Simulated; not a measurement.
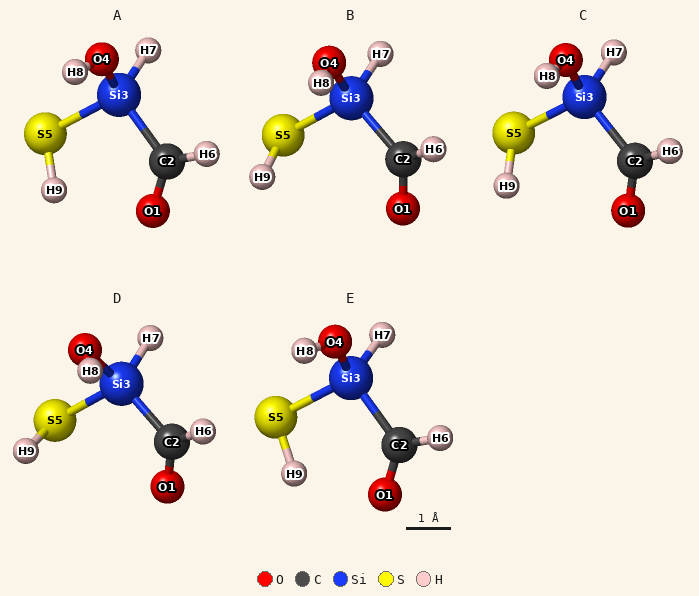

5 geometries from one relaxation of CH₄O₂SSi, in shuffled order. Style: ball-and-stick. Shown at a tilt.

The run was meant to prepare an end point of a later path (torsion) calculation, from a guessed geometry; whether the relaxed structure still is that end point isn't judged here.

These are results of an electronic-structure code, RKS CAM-B3LYP-D4/6-31G, not measurements. Settings: no spin polarisation; force threshold 0.015 eV/Å; at most 40 steps.

Order the frames from highest to lowest energy.

Answer. D, B, C, A, E. They are steps 0, 4, 6, 8, 13, at +20.8 kcal/mol, +3.76 kcal/mol, +2.36 kcal/mol, +0.48 kcal/mol relative to the last. Over 12 accepted moves (13 points after the start) the energy falls by 20.8 kcal/mol. The largest force component goes from 3.9 to 0.0083 eV/Å. The line search rejected the trial step at point 2 of the run, counted from 0. H9 moves most after the best rigid fit: 1.08 Å. By element the largest moves are H 1.08 Å, O 0.54 Å, S 0.40 Å, C 0.17 Å, Si 0.16 Å. Near-neighbour distances that change, for instance: C2–Si3 1.850 → 1.945 Å, Si3–O4 1.638 → 1.707 Å, Si3–S5 2.159 → 2.208 Å, O4–H8 1.005 → 0.967 Å. Among the angles between lasting bonds that change: Si3–O4–H8 109.6° → 126.5°, O4–Si3–S5 103.8° → 115.2°, S5–Si3–H7 104.9° → 113.0°. Among other motions, groups turn about Si3–O4 by about 75°, Si3–S5 by about 65°. The run took roughly 60 core-seconds on a shared host.
